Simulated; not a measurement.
# LaP: the structure under pressure

Aim: for LaP, follow the structure under pressure.

Method: DFT PBEsol, scalar-relativistic, plane waves, PAW.

### 1 The structure to begin with

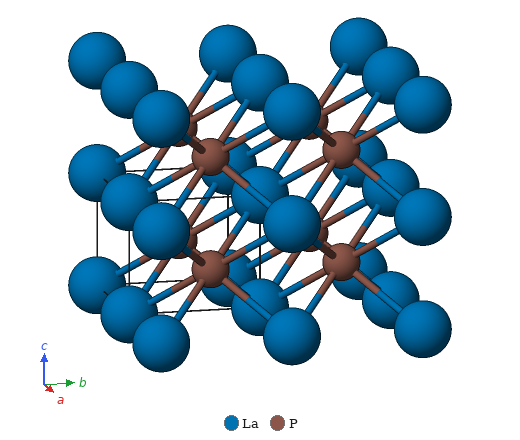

The starting structure, seen slightly off an axis (lanthanum blue, phosphorus brown). 2×2×2 cells are drawn. Atoms on the faces are drawn again on the opposite ones.

As a file:

```cif
data_structure
_symmetry_space_group_name_H-M 'P4/mmm'
_symmetry_Int_Tables_number 123
_cell_length_a 3.5266
_cell_length_b 3.5266
_cell_length_c 3.0152
_cell_angle_alpha 90.000
_cell_angle_beta 90.000
_cell_angle_gamma 90.000
_cell_volume 37.50
loop_
_atom_site_label
_atom_site_type_symbol
_atom_site_symmetry_multiplicity
_atom_site_Wyckoff_symbol
_atom_site_fract_x
_atom_site_fract_y
_atom_site_fract_z
_atom_site_occupancy
La1 La 1 a 0.00000 0.00000 0.00000 1
P1 P 1 d 0.50000 0.50000 0.50000 1
```

### 2 Relaxing cell and atoms: LaP, no spin, 30 GPa

The input, input.yaml:

```yaml
crystal:
  lattice:
    - [3.526590644, 0.0, 0.0]
    - [0.0, 3.526590644, 0.0]
    - [0.0, 0.0, 3.0152350006]
  atoms:
    - { symbol: La, position: [0.0, 0.0, 0.0] }
    - { symbol: P, position: [0.5, 0.5, 0.5] }
scf:
  occupations: { method: gaussian, width: 0.05 }
output:
  forces: true
  stress: true
  eigenvalues: true
  write_density: true
  write_potential: true
  elf: true
  volumetric_format: npy
kpoints:
  mp_grid: { grid: [12, 12, 14] }
hamiltonian:
  xc: pbesol
relax:
  f_tol: 0.005
  max_steps: 60
  cell: { stress_tol: 0.03, p_target: 30.0 }
```

Command:

```sh
> dft run input.yaml --threads 4 --pin off --max-ram 10240MiB --backend cpu --events-out ev --progress --plain --runs-dir out
```

The program printed:

```text
Warning: RAYON_NUM_THREADS=4 ignored (pool sized by the plan → 4); use --threads N
Engine: dft, x86_64-unknown-linux-gnu
Pseudopotentials: kind: paw
Pseudopotential: La, paw, valence charge 11, recommended cutoff 420 eV (normal), La.paw
Pseudopotential: P, paw, valence charge 5, recommended cutoff 420 eV (normal), P.paw
Functional definition: PBEsol
  exchange = pbesol_x
  correlation = pbesol_c
Crystal: 2 atoms, lattice volume = 37.500 Å³
Basis set: ecut = 420 eV, 719 PW (Γ), exchange–correlation on 48×48×48 points (8 copies of the dense FFT grid, shifted against one another)
Bands: 12, of which v1, the nominal top of the filled ones, is band 8 counted from 1 (7 counted from 0)
Symmetry: 16 space group operations
Space group: P4/mmm (ITA 123), of the structure as read, at distance tolerance 3.3e-5 Å
k-points: 224 of 2016
Non-local potential: La, projectors of the file, l = 0: 3, l = 1: 2, l = 2: 2, l = 3: 3
Non-local potential: P, projectors of the file, l = 0: 2, l = 1: 2, l = 2: 2
PAW form: soft (Blöchl's): semilocal exchange-correlation on the pseudo side does not see the compensation charge
PAW frozen core: La, regenerated for the run's functional, and the local potential with it (the file was generated under x = pbe(κ = 0.804, μ = 0.2195149727645171), c = pbe(β = 0.06672455060314922))
PAW frozen core: P, regenerated for the run's functional, and the local potential with it (the file was generated under x = pbe(κ = 0.804, μ = 0.2195149727645171), c = pbe(β = 0.06672455060314922))
PAW one-centre angular grid: La, 590 points (default); XC on 64 Gauss nodes
PAW one-centre angular grid: P, 110 points (default); XC on 64 Gauss nodes
Initial density: superposition of atomic densities (neutral atoms: chi_scale 0, normalization atom), corrected by the library's trained network
Initial wavefunctions: pseudopotential atomic-orbital guess
Functional: x = pbesol(κ = 0.804, μ = 0.12345679012345678), c = pbesol(β = 0.046)
SCF iter   1: F=—  HF=-6903.278755 eV  |F-HF|=—  |Δ(HF+E_count)|=         —  Δρ=5.87e-3  dr2=1.06e-2  ethr=1.77e-3  ⟨swp⟩=4.9  Hψ=14769  notcnv=0
preconditioner: auto → none  [metal: Δε(μ)=0.029 eV  Ē_g=11.397 eV  σ=0.050 eV  W_gap=0.32  n_scr=6 (ndim 8)  ℏωp=22.7 eV  f_vac=0.000  D(μ)=0.55/eV (n_scr^D=0)  sad-step TF]
SCF iter   2: F=—  HF=-6903.276616 eV  |F-HF|=—  |Δ(HF+E_count)|=   2.14e-3  Δρ=3.16e-3  dr2=2.85e-3  ethr=6.65e-5  ⟨swp⟩=2.3  Hψ=6837  notcnv=0  defer=7
SCF iter   3: F=—  HF=-6903.276478 eV  |F-HF|=—  |Δ(HF+E_count)|=   1.38e-4  Δρ=1.14e-3  dr2=1.01e-3  ethr=1.78e-5  ⟨swp⟩=2.6  Hψ=4312  notcnv=0  defer=7
SCF iter   4: F=—  HF=-6903.276222 eV  |F-HF|=—  |Δ(HF+E_count)|=   2.57e-4  Δρ=1.74e-4  dr2=1.00e-5  ethr=6.32e-6  ⟨swp⟩=2.0  Hψ=4476  notcnv=0  defer=7
SCF iter   5: F=—  HF=-6903.276234 eV  |F-HF|=—  |Δ(HF+E_count)|=   1.28e-5  Δρ=3.29e-5  dr2=2.55e-7  ethr=6.25e-8  ⟨swp⟩=2.1  Hψ=3707  notcnv=0  defer=7
SCF iter   6: F=-6903.276234 eV  HF=-6903.276234 eV  |F-HF|=1.27e-9  |Δ(HF+E_count)|=   2.65e-8  Δρ=6.80e-6  dr2=7.59e-9  ethr=6.25e-10  ⟨swp⟩=9.2  Hψ=19354  notcnv=0
SCF 1 converged in 6 iterations: F = -6903.276234 eV  dr2 = 7.59e-9
relax step   1: F+E_penalty+E_count = -6903.27623441 eV  Δ(F+E_penalty+E_count) = +0.000e0 eV  max|allowed force component| = 4.339e-30 eV/Å  Δτ_max = 0.0000 Å  P = +22.454 GPa  Ω = 37.500 Å³  (6 SCF iters, dr2 threshold 1.00e-7 eV, accepted)
Crystal: 2 atoms, lattice volume = 32.531 Å³
Basis set: ecut = 420 eV, 649 PW (Γ), exchange–correlation on 48×48×48 points (8 copies of the dense FFT grid, shifted against one another)
Initial density: handed on by an earlier stage of this run
Initial wavefunctions: those handed on with the density
iter 1 solved again at ethr=5.41e-5 eV; its pass at ethr=3.10e-3 eV (dr2=8.65e-3 eV) is discarded
SCF iter   1: F=—  HF=-6902.171743 eV  |F-HF|=—  |Δ(HF+E_count)|=         —  Δρ=5.37e-3  dr2=8.71e-3  ethr=5.41e-5  ⟨swp⟩=1.9  Hψ=25524  notcnv=0
preconditioner: auto → none  [metal: Δε(μ)=0.030 eV  Ē_g=11.805 eV  σ=0.050 eV  W_gap=0.32  n_scr=6 (ndim 8)  ℏωp=24.4 eV  f_vac=0.000  D(μ)=0.81/eV (n_scr^D=4)]
SCF iter   2: F=—  HF=-6902.166797 eV  |F-HF|=—  |Δ(HF+E_count)|=   4.95e-3  Δρ=1.87e-3  dr2=5.75e-4  ethr=5.41e-5  ⟨swp⟩=2.9  Hψ=5169  notcnv=0
SCF iter   3: F=—  HF=-6902.165971 eV  |F-HF|=—  |Δ(HF+E_count)|=   8.26e-4  Δρ=4.60e-4  dr2=4.38e-5  ethr=3.59e-6  ⟨swp⟩=2.9  Hψ=5037  notcnv=0
SCF iter   4: F=—  HF=-6902.165944 eV  |F-HF|=—  |Δ(HF+E_count)|=   2.76e-5  Δρ=2.15e-4  dr2=3.42e-5  ethr=2.74e-7  ⟨swp⟩=2.2  Hψ=4238  notcnv=0
SCF iter   5: F=—  HF=-6902.165934 eV  |F-HF|=—  |Δ(HF+E_count)|=   9.86e-6  Δρ=3.80e-5  dr2=3.24e-7  ethr=2.14e-7  ⟨swp⟩=2.1  Hψ=3640  notcnv=0
SCF iter   6: F=-6902.165934 eV  HF=-6902.165934 eV  |F-HF|=1.97e-9  |Δ(HF+E_count)|=   3.97e-8  Δρ=6.12e-6  dr2=5.15e-9  ethr=1.25e-9  ⟨swp⟩=9.4  Hψ=20203  notcnv=0
SCF 2 converged in 6 iterations: F = -6902.165934 eV  dr2 = 5.15e-9
relax step   2: F+E_penalty+E_count = -6902.16593362 eV  Δ(F+E_penalty+E_count) = +1.110e0 eV  max|allowed force component| = 2.465e-31 eV/Å  Δτ_max = 0.0000 Å  P = +51.754 GPa  Ω = 32.531 Å³  energy of the carried Pulay correction = +5.759e-4 eV  (6 SCF iters, dr2 threshold 2.00e-7 eV, rejected (line search))
Crystal: 2 atoms, lattice volume = 36.061 Å³
Basis set: ecut = 420 eV, 693 PW (Γ), exchange–correlation on 48×48×48 points (8 copies of the dense FFT grid, shifted against one another)
iter 1 solved again at ethr=3.14e-5 eV; its pass at ethr=3.10e-3 eV (dr2=5.02e-3 eV) is discarded
SCF iter   1: F=—  HF=-6903.047915 eV  |F-HF|=—  |Δ(HF+E_count)|=         —  Δρ=3.90e-3  dr2=5.16e-3  ethr=3.14e-5  ⟨swp⟩=1.4  Hψ=25442  notcnv=0
preconditioner: auto → none  [metal: Δε(μ)=0.041 eV  Ē_g=11.508 eV  σ=0.050 eV  W_gap=0.38  n_scr=6 (ndim 8)  ℏωp=23.1 eV  f_vac=0.000  D(μ)=0.63/eV (n_scr^D=0)]
SCF iter   2: F=—  HF=-6903.045232 eV  |F-HF|=—  |Δ(HF+E_count)|=   2.68e-3  Δρ=1.44e-3  dr2=5.63e-4  ethr=3.14e-5  ⟨swp⟩=2.9  Hψ=5339  notcnv=0
SCF iter   3: F=—  HF=-6903.044858 eV  |F-HF|=—  |Δ(HF+E_count)|=   3.75e-4  Δρ=9.71e-4  dr2=6.61e-4  ethr=3.52e-6  ⟨swp⟩=2.6  Hψ=5134  notcnv=0
SCF iter   4: F=—  HF=-6903.044665 eV  |F-HF|=—  |Δ(HF+E_count)|=   1.93e-4  Δρ=1.86e-4  dr2=8.22e-6  ethr=3.52e-6  ⟨swp⟩=2.1  Hψ=3937  notcnv=0
SCF iter   5: F=—  HF=-6903.044666 eV  |F-HF|=—  |Δ(HF+E_count)|=   1.21e-6  Δρ=2.91e-5  dr2=1.62e-7  ethr=5.14e-8  ⟨swp⟩=2.3  Hψ=4243  notcnv=0
SCF iter   6: F=—  HF=-6903.044666 eV  |F-HF|=—  |Δ(HF+E_count)|=   3.89e-7  Δρ=4.34e-6  dr2=3.29e-9  ethr=1.02e-9  ⟨swp⟩=2.2  Hψ=4115  notcnv=0
SCF iter   7: F=—  HF=-6903.044666 eV  |F-HF|=—  |Δ(HF+E_count)|=   1.19e-9  Δρ=3.55e-7  dr2=3.61e-11  ethr=2.05e-11  ⟨swp⟩=2.1  Hψ=4021  notcnv=0
SCF iter   8: F=-6903.044666 eV  HF=-6903.044666 eV  |F-HF|=5.46e-12  |Δ(HF+E_count)|=  6.37e-12  Δρ=4.54e-8  dr2=4.03e-13  ethr=1.00e-12  ⟨swp⟩=6.0  Hψ=11454  notcnv=0
the search or the solves at the SCF's close seem to have found levels that the self-consistency loop had missed (the run counts 1). By its estimate they hold under 1e-12 electrons; where the run keeps them, the occupations were computed again with them
SCF 3 converged in 8 iterations: F = -6903.044666 eV  dr2 = 4.03e-13
relax step   3: F+E_penalty+E_count = -6903.04466620 eV  Δ(F+E_penalty+E_count) = +2.316e-1 eV  max|allowed force component| = 4.733e-30 eV/Å  Δτ_max = 0.0000 Å  P = +29.262 GPa  Ω = 36.061 Å³  energy of the carried Pulay correction = +1.567e-4 eV  (8 SCF iters, accepted)
Crystal: 2 atoms, lattice volume = 35.918 Å³
iter 1 solved again at ethr=2.91e-6 eV; its pass at ethr=3.10e-3 eV (dr2=4.66e-4 eV) is discarded
SCF iter   1: F=—  HF=-6903.018330 eV  |F-HF|=—  |Δ(HF+E_count)|=         —  Δρ=8.17e-4  dr2=4.87e-4  ethr=2.91e-6  ⟨swp⟩=2.5  Hψ=24137  notcnv=0
preconditioner: auto → none  [insulator: Δε(μ)=0.052 eV  Ē_g=11.543 eV  σ=0.050 eV  W_gap=0.52  n_scr=6 (ndim 8)  ℏωp=23.2 eV  f_vac=0.000  D(μ)=0.58/eV (n_scr^D=0)  ε∞_Penn≈5.0]
SCF iter   2: F=—  HF=-6903.018227 eV  |F-HF|=—  |Δ(HF+E_count)|=   1.04e-4  Δρ=4.33e-4  dr2=1.36e-4  ethr=2.91e-6  ⟨swp⟩=2.2  Hψ=4165  notcnv=0
SCF iter   3: F=—  HF=-6903.018200 eV  |F-HF|=—  |Δ(HF+E_count)|=   2.66e-5  Δρ=1.36e-4  dr2=5.62e-6  ethr=8.50e-7  ⟨swp⟩=2.0  Hψ=3611  notcnv=0
SCF iter   4: F=—  HF=-6903.018199 eV  |F-HF|=—  |Δ(HF+E_count)|=   1.17e-6  Δρ=4.53e-5  dr2=3.48e-7  ethr=3.51e-8  ⟨swp⟩=2.3  Hψ=4013  notcnv=0
SCF iter   5: F=-6903.018199 eV  HF=-6903.018199 eV  |F-HF|=4.61e-10  |Δ(HF+E_count)|=   3.52e-8  Δρ=3.63e-6  dr2=1.92e-9  ethr=1.25e-9  ⟨swp⟩=8.9  Hψ=19035  notcnv=0
SCF 4 converged in 5 iterations: F = -6903.018199 eV  dr2 = 1.92e-9
relax step   4: F+E_penalty+E_count = -6903.01819870 eV  Δ(F+E_penalty+E_count) = +2.647e-2 eV  max|allowed force component| = 2.219e-30 eV/Å  Δτ_max = 0.0000 Å  P = +30.072 GPa  Ω = 35.918 Å³  energy of the carried Pulay correction = +1.743e-4 eV  (5 SCF iters, dr2 threshold 2.00e-7 eV, accepted)
Crystal: 2 atoms, lattice volume = 35.927 Å³
iter 1 solved again at ethr=5.37e-7 eV; its pass at ethr=3.10e-3 eV (dr2=8.60e-5 eV) is discarded
SCF iter   1: F=—  HF=-6903.020044 eV  |F-HF|=—  |Δ(HF+E_count)|=         —  Δρ=3.52e-4  dr2=9.07e-5  ethr=5.37e-7  ⟨swp⟩=2.6  Hψ=23426  notcnv=0
preconditioner: auto → none  [metal: Δε(μ)=0.050 eV  Ē_g=11.536 eV  σ=0.050 eV  W_gap=0.46  n_scr=6 (ndim 8)  ℏωp=23.2 eV  f_vac=0.000  D(μ)=0.64/eV (n_scr^D=0)]
SCF iter   2: F=—  HF=-6903.020033 eV  |F-HF|=—  |Δ(HF+E_count)|=   1.01e-5  Δρ=1.85e-4  dr2=2.57e-5  ethr=5.37e-7  ⟨swp⟩=2.2  Hψ=3866  notcnv=0
SCF iter   3: F=—  HF=-6903.020027 eV  |F-HF|=—  |Δ(HF+E_count)|=   6.80e-6  Δρ=5.33e-5  dr2=9.56e-7  ethr=1.61e-7  ⟨swp⟩=2.0  Hψ=3605  notcnv=0
SCF iter   4: F=-6903.020026 eV  HF=-6903.020026 eV  |F-HF|=7.01e-9  |Δ(HF+E_count)|=   1.91e-7  Δρ=1.88e-5  dr2=6.26e-8  ethr=7.04e-10  ⟨swp⟩=9.2  Hψ=20197  notcnv=0
SCF 5 converged in 4 iterations: F = -6903.020026 eV  dr2 = 6.26e-8
relax step   5: F+E_penalty+E_count = -6903.02002639 eV  Δ(F+E_penalty+E_count) = -1.828e-3 eV  max|allowed force component| = 0.000e0 eV/Å  Δτ_max = 0.0000 Å  P = +29.998 GPa  Ω = 35.927 Å³  energy of the carried Pulay correction = +1.727e-4 eV  (4 SCF iters, dr2 threshold 1.13e-7 eV, accepted)
Basis set: ecut = 420 eV, 693 PW (Γ), exchange–correlation on 48×48×40 points (8 copies of the dense FFT grid, shifted against one another)
Initial wavefunctions: pseudopotential atomic-orbital guess (no wavefunctions were taken with the density)
iter 1 solved again at ethr=4.79e-8 eV; its pass at ethr=3.10e-3 eV (dr2=7.66e-6 eV) is discarded
SCF iter   1: F=—  HF=-6903.019864 eV  |F-HF|=—  |Δ(HF+E_count)|=         —  Δρ=3.14e-5  dr2=8.43e-8  ethr=4.79e-8  ⟨swp⟩=3.1  Hψ=22682  notcnv=0
preconditioner: auto → none  [metal: Δε(μ)=0.051 eV  Ē_g=11.538 eV  σ=0.050 eV  W_gap=0.49  n_scr=6 (ndim 8)  ℏωp=23.2 eV  f_vac=0.000  D(μ)=0.63/eV (n_scr^D=0)]
SCF iter   2: F=—  HF=-6903.019882 eV  |F-HF|=—  |Δ(HF+E_count)|=   1.75e-5  Δρ=1.55e-5  dr2=1.91e-8  ethr=5.27e-10  ⟨swp⟩=2.4  Hψ=4414  notcnv=0
SCF iter   3: F=—  HF=-6903.019882 eV  |F-HF|=—  |Δ(HF+E_count)|=   2.82e-8  Δρ=4.87e-6  dr2=1.68e-8  ethr=1.19e-10  ⟨swp⟩=2.2  Hψ=4029  notcnv=0
SCF iter   4: F=—  HF=-6903.019882 eV  |F-HF|=—  |Δ(HF+E_count)|=   3.92e-9  Δρ=6.08e-7  dr2=4.20e-11  ethr=1.05e-10  ⟨swp⟩=2.1  Hψ=3625  notcnv=0
SCF iter   5: F=-6903.019882 eV  HF=-6903.019882 eV  |F-HF|=9.09e-13  |Δ(HF+E_count)|=  1.46e-11  Δρ=1.43e-7  dr2=3.55e-12  ethr=1.00e-12  ⟨swp⟩=6.0  Hψ=11213  notcnv=0
SCF 6 converged in 5 iterations: F = -6903.019882 eV  dr2 = 3.55e-12
relax step   6: F+E_penalty+E_count = -6903.01988158 eV  Δ(F+E_penalty+E_count) = +1.448e-4 eV  max|allowed force component| = 1.972e-30 eV/Å  Δτ_max = 0.0000 Å  P = +29.994 GPa  Ω = 35.927 Å³  stress off target by 1.06e-2 GPa  SCF on the basis re-selected at this cell (its energy is not comparable with the rows above)  (5 SCF iters)
basis re-selected at this cell: Δ(F+E_penalty+E_count) = +1.448e-4 eV, ΔP = -0.004 GPa vs the last step (what re-selecting the basis moved, of the pressure what is left beyond the Pulay correction that the steps carried, after the strain that the cell walked since its last selection, with what the two solves' SCF thresholds leave and, on support functions, any second-order correction that the steps lacked; it is no measure of the basis error at this ecutwfc). The dense FFT grid was sized anew with the basis: this SCF ran on 24×24×20 points, the steps before it on 24×24×24, so part of this shift can come from that change (see relax.cell in the input reference). This SCF's stress stands 1.06e-2 GPa from its target on what of the cell is left free (relax.cell.stress_tol is 3.00e-2 GPa) and its largest allowed force component is 1.97e-30 eV/Å (relax.f_tol is 5.00e-3 eV/Å): within both
SCF converged after 5 iterations
Free energy (F): -6903.019882 eV
Harris-Foulkes:  -6903.019882 eV  (|F-HF|=9.09e-13)
Internal energy: -6903.019093 eV  (E = F + TS)
E sigma→0 (E₀):  -6903.019487 eV
Entropy (-TS):   -0.000788 eV (-0.394 meV/atom)
Fermi energy:    16.157997 eV
--- Per-component energies (eV) ---
  E_band       = 62.770724
  E_kinetic    = 277.430714
  E_local      = -202.928525  (includes V_loc(G=0)·N_el)
  E_nonlocal   = 133.799323
  E_hartree    = 72.553915
  E_xc         = -205.899316
  E_vxc        = -216.592284  (∫ρ·V_xc dr)
  E_paw        = -5884.540290  (= ΣΔE_a)
  E_vpaw       = -74.046316  (= ΣTr[D̂ρ^β])
  E_aug_tail   = 0.000003  (compensation charges beyond the density's cutoff)
  E_ewald      = -1093.650523
  E_core_change = 0.215606  (= ΣΔE_core)
  E_smearing   = -0.000788  (= −TS)
  E_closure    = -0.000000  (closes the sum)
  Σ components = -6903.019882   (vs F -6903.019882, Δ=0.00e0)
--- Forces (eV/Å), atoms counted from 1 ---
  atom   1  La     0.00000000    -0.00000000     0.00000000
  atom   2  P     -0.00000000     0.00000000     0.00000000
  max |Σ_I F_I| component: 2.37e-30 eV/Å
--- Stress (GPa, compression-positive) ---
       29.996888       0.000000       0.000000
        0.000000      29.996888       0.000000
        0.000000       0.000000      29.989377
  P = ⅓ Tr σ = 29.9944 GPa (299.944 kbar)
--- Band table (eV; the first three rows and the last of 224) ---
  k-point 0: bands = ["-16.2646", "0.5127", "0.5127", "2.0993", "4.5955", "13.8343", "14.5695", "15.7975", "15.7975", "17.8084", "18.7804", "18.7804"]
  k-point 1: bands = ["-16.2307", "0.5453", "0.5453", "1.7332", "4.7803", "13.9035", "14.8440", "15.7413", "15.7413", "17.5006", "18.7597", "18.7597"]
  k-point 2: bands = ["-16.1336", "0.6384", "0.6384", "0.8855", "5.1839", "14.1093", "15.1336", "15.5526", "15.5526", "17.1709", "18.7153", "18.7153"]
  k-point 223: bands = ["-15.1590", "-1.6425", "0.0052", "0.0052", "7.5907", "10.1846", "10.4290", "10.4290", "18.9796", "19.3019", "19.3019", "19.4938"]
--- Relaxed structure (5 steps of the walk, 4 accepted, 1 SCFs on fresh bases) ---
  F+E_penalty+E_count = -6903.01988158 eV   max|allowed force component| = 1.972e-30 eV/Å   (the final SCF, on the basis selected at the relaxed cell)
  cell:  # Å, volume = 35.9270 Å³
    - [3.47909960597797, -7.609387753529276e-35, 0.0]
    - [-7.609387753529276e-35, 3.47909960597797, 0.0]
    - [0.0, 0.0, 2.9681604621731257]
  atoms:
    - { symbol: La, position: [1.1946302189948981e-35, 8.533072992820701e-37, 0.0] }
    - { symbol: P, position: [0.5000000000000001, 0.5000000000000001, 0.5] }
```

It took 7.4 s on 4 threads of Intel Xeon 6975P-C (Granite Rapids), shared host; peak memory 0.47 GiB.

Relaxation path:

```csv
step,energy from step 1 (eV/cell),largest force component (eV/Å),pressure (GPa),volume (Å³)
1,0.0000,0.0000,22.45,37.50
2,1.1103,0.0000,51.75,32.53
3,0.2316,0.0000,29.26,36.06
4,0.2580,0.0000,30.07,35.92
5,0.2562,0.0000,30.00,35.93
6,0.2564,0.0000,29.99,35.93
```

Step 1 is the start. Step 6 repeats the geometry before it on a plane-wave basis chosen anew for that cell, so its energy need not be comparable with the rows above. Step 2 was tried and not accepted.

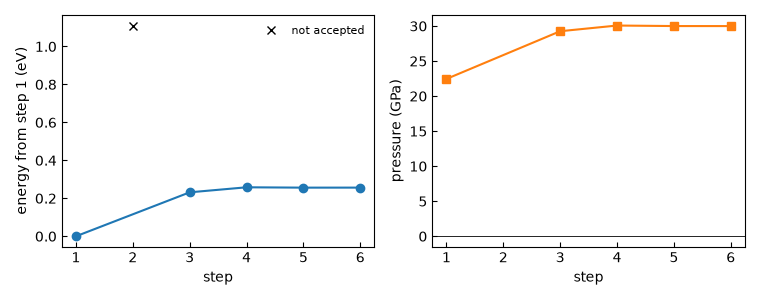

Energy and pressure along the relaxation.

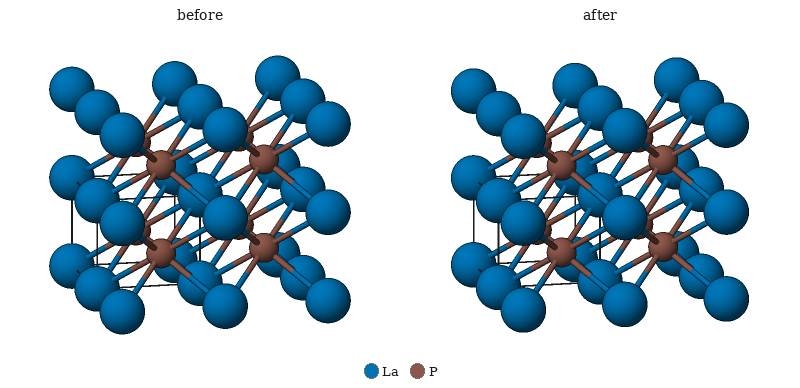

The structure before (left) and after (right) the relaxation, drawn at the same scale. The change is too small to see at this scale.

«Before» is this run's own start.

|  | before | after | change |
| --- | --- | --- | --- |
| a (Å) | 3.527 | 3.479 | -1.3 % |
| b (Å) | 3.527 | 3.479 | -1.3 % |
| c (Å) | 3.015 | 2.968 | -1.6 % |
| volume (Å³/atom) | 18.75 | 17.96 | -4.2 % |
| shortest distance (Å) | 2.914 | 2.873 | -1.4 % |
| space group (0.01 Å) | P4/mmm | P4/mmm | same |

The run keeps the 16 symmetry operations of the start, so it could not have lowered the symmetry.

[end of part 1 of 4]
